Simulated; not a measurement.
**Run report: YTl, single-point calculation**

- system: YTl (2 atoms in the cell)
- method: DFT PBE, scalar-relativistic, plane waves, PAW, no spin polarisation

Figures and captions count atoms from 1; the log counts them from 0 in places.

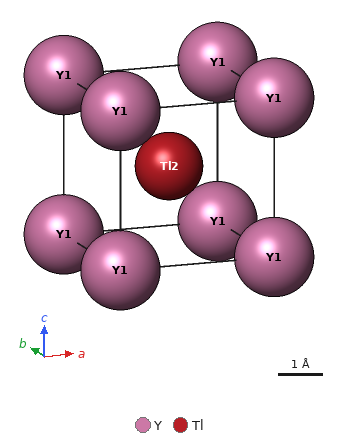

*The input geometry (spheres-only view of the cell of the calculation, seen slightly off an axis; atoms are numbered from 1 in the order of the input). An atom can appear more than once, as a periodic image.*

Input file:
```yaml
crystal:
  lattice:
    - [3.7510006219, 0.0, 0.0]
    - [0.0, 3.7510006219, 0.0]
    - [0.0, 0.0, 3.7510006219]
  atoms:
    - { symbol: "Y", position: [0.0, 0.0, 0.0] }
    - { symbol: Tl, position: [0.5, 0.5, 0.5] }
basis:
  ecutwfc: 420
  ecutrho_ratio: 4
kpoints:
  mp_grid: { grid: [10, 10, 10] }
hamiltonian:
  xc: pbe
scf:
  occupations: { method: gaussian, width: 0.05 }
output:
  forces: true
  stress: true
  eigenvalues: true
```

Launched with:
```bash
dft run input.yaml --threads 4 --pin off --max-ram 9216MiB --backend cpu --events-out ev --progress --plain --runs-dir out
```

Log:
```
Engine: dft, aarch64-unknown-linux-gnu
Pseudopotentials: kind: paw
Pseudopotential: Y, paw, valence charge 11, recommended cutoff 420 eV (normal), Y.paw
Pseudopotential: Tl, paw, valence charge 13, recommended cutoff 420 eV (normal), Tl.paw
Functional definition: PBE
  parameter kappa = 0.804
  parameter beta = 0.06672455060314922
  exchange = pbe_x(kappa = kappa, mu = beta*pi^2/3)
  correlation = pbe_c(beta = beta)
Crystal: 2 atoms, lattice volume = 52.777 Å³
Basis set: ecut = 420 eV, 1021 PW (Γ), exchange–correlation on 54×54×54 points (8 copies of the dense FFT grid, shifted against one another)
Bands: 16, of which v1, the nominal top of the filled ones, is band 12 counted from 1 (11 counted from 0)
Symmetry: 48 space group operations
Space group: Pm-3m (ITA 221), of the structure as read, at distance tolerance 3.8e-5 Å
k-points: 56 of 1000
Non-local potential: Y, projectors of the file, l = 0: 3, l = 1: 2, l = 2: 2, l = 3: 1
Non-local potential: Tl, projectors of the file, l = 0: 2, l = 1: 2, l = 2: 2, l = 3: 1
PAW form: soft (Blöchl's): semilocal exchange-correlation on the pseudo side does not see the compensation charge
PAW one-centre angular grid: Y, 590 points (default); XC on 64 Gauss nodes
PAW one-centre angular grid: Tl, 590 points (default); XC on 64 Gauss nodes
Initial density: superposition of atomic densities (neutral atoms: chi_scale 0, normalization atom), corrected by the library's trained network
Initial wavefunctions: pseudopotential atomic-orbital guess
Functional: x = pbe(κ = 0.804, μ = 0.2195149727645171), c = pbe(β = 0.06672455060314922)
SCF iter   1: F=—  HF=-15293.562412 eV  |F-HF|=—  |Δ(HF+E_count)|=         —  Δρ=2.38e-3  dr2=7.64e-3  ethr=1.77e-3  ⟨swp⟩=5.8  Hψ=4081  notcnv=0
preconditioner: auto → Kerker (q_TF=auto, 2.393 Å⁻¹)  [metal: Δε(μ)=0.034 eV  Ē_g=14.503 eV  σ=0.050 eV  W_gap=0.34  n_scr=18 (ndim 8)  ℏωp=24.0 eV  f_vac=0.000  D(μ)=1.77/eV (n_scr^D=18)]
SCF iter   2: F=—  HF=-15293.560105 eV  |F-HF|=—  |Δ(HF+E_count)|=   2.31e-3  Δρ=1.28e-3  dr2=2.19e-3  ethr=3.18e-5  ⟨swp⟩=1.8  Hψ=1478  notcnv=0
SCF iter   3: F=—  HF=-15293.559482 eV  |F-HF|=—  |Δ(HF+E_count)|=   6.23e-4  Δρ=2.46e-4  dr2=1.70e-5  ethr=9.13e-6  ⟨swp⟩=2.2  Hψ=1412  notcnv=0
SCF iter   4: F=—  HF=-15293.559483 eV  |F-HF|=—  |Δ(HF+E_count)|=   1.65e-6  Δρ=9.00e-5  dr2=2.90e-6  ethr=7.08e-8  ⟨swp⟩=2.1  Hψ=1305  notcnv=0
SCF iter   5: F=—  HF=-15293.559484 eV  |F-HF|=—  |Δ(HF+E_count)|=   6.36e-7  Δρ=2.34e-5  dr2=2.36e-7  ethr=1.21e-8  ⟨swp⟩=1.0  Hψ=906  notcnv=0
SCF iter   6: F=-15293.559484 eV  HF=-15293.559484 eV  |F-HF|=3.55e-10  |Δ(HF+E_count)|=   9.17e-8  Δρ=3.40e-6  dr2=6.50e-9  ethr=4.17e-10  ⟨swp⟩=4.6  Hψ=3044  notcnv=0
SCF 1 converged in 6 iterations: F = -15293.559484 eV  dr2 = 6.50e-9
  greatest PAW one-centre occupation: 0.993 electrons in one spin orbital (limit 2), on the Y atom at site 0 (counted from 0), in its partial waves of l = 0
SCF converged after 6 iterations
Free energy (F): -15293.559484 eV
Harris-Foulkes:  -15293.559484 eV  (|F-HF|=3.55e-10)
Internal energy: -15293.557430 eV  (E = F + TS)
E sigma→0 (E₀):  -15293.558457 eV
Entropy (-TS):   -0.002055 eV (-1.027 meV/atom)
Fermi energy:    12.086941 eV
--- Per-component energies (eV) ---
  E_band       = -69.094267
  E_kinetic    = 641.973053
  E_local      = -1366.230845  (includes V_loc(G=0)·N_el)
  E_nonlocal   = 366.007296
  E_hartree    = 480.203647
  E_xc         = -404.694192
  E_vxc        = -342.498956  (∫ρ·V_xc dr)
  E_paw        = -12991.238733  (= ΣΔE_a)
  E_vpaw       = -328.750240  (= ΣTr[D̂ρ^β])
  E_aug_tail   = 0.000036  (compensation charges beyond the density's cutoff)
  E_ewald      = -2019.577692
  E_smearing   = -0.002055  (= −TS)
  E_closure    = -0.000000  (closes the sum)
  Σ components = -15293.559484   (vs F -15293.559484, Δ=0.00e0)
--- Forces (eV/Å), atoms counted from 1 ---
  atom   1  Y      0.00000000    -0.00000000     0.00000000
  atom   2  Tl     0.00000000    -0.00000000     0.00000000
  max |Σ_I F_I| component: 6.42e-29 eV/Å
--- Stress (GPa, compression-positive) ---
        2.562987      -0.000000       0.000000
        0.000000       2.562987       0.000000
        0.000000       0.000000       2.562987
  P = ⅓ Tr σ = 2.5630 GPa (25.630 kbar)
--- Band table (eV; the first three rows and the last of 56) ---
  k-point 0: bands = ["-30.9450", "-10.8690", "-10.8690", "-10.8690", "0.3873", "0.3873", "0.6321", "0.6321", "0.6321", "3.1053", "11.9732", "11.9732", "15.2271", "15.2271", "15.2271", "15.6224"]
  k-point 1: bands = ["-30.9438", "-10.8912", "-10.8676", "-10.8676", "0.3914", "0.4144", "0.6267", "0.6267", "0.6341", "3.2318", "11.8193", "11.9851", "14.5076", "14.5076", "14.6542", "15.6117"]
  k-point 2: bands = ["-30.9405", "-10.9486", "-10.8640", "-10.8640", "0.4023", "0.4847", "0.6127", "0.6127", "0.6394", "3.6022", "11.0425", "12.0174", "13.7659", "13.7659", "14.3994", "15.5836"]
  k-point 55: bands = ["-30.9072", "-11.0354", "-11.0354", "-11.0354", "0.4917", "0.4917", "0.4917", "0.8629", "0.8629", "7.8315", "9.6041", "9.6041", "9.6041", "16.3680", "16.3680", "16.3680"]
```

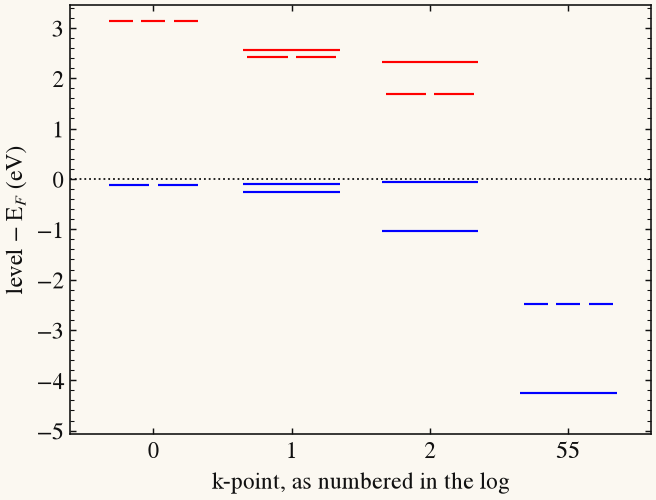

*Kohn–Sham levels near the Fermi level (dotted) at the few k-points that the log prints; levels within 0.02 eV of each other stand side by side.*

The system is metallic on the full mesh.

Key numbers:

```tsv
quantity	value
outcome	converged
space group (tolerance 0.01 Å)	Pm-3m (221)
electrons treated	24
free energy	−15293.5595 eV
Fermi energy	12.087 eV
gap on the k-point mesh	none (metallic)
pressure	2.56 GPa
largest force (length of the vector)	under 0.001 eV/Å
hardware	4 threads of Arm Neoverse V1, 24 GiB of memory available, shared host
wall time	0.77 s (CPU time 2.5 s)
peak memory	0.36 GiB
```

Notes:

Spin–orbit coupling is left out, which matters for Tl.
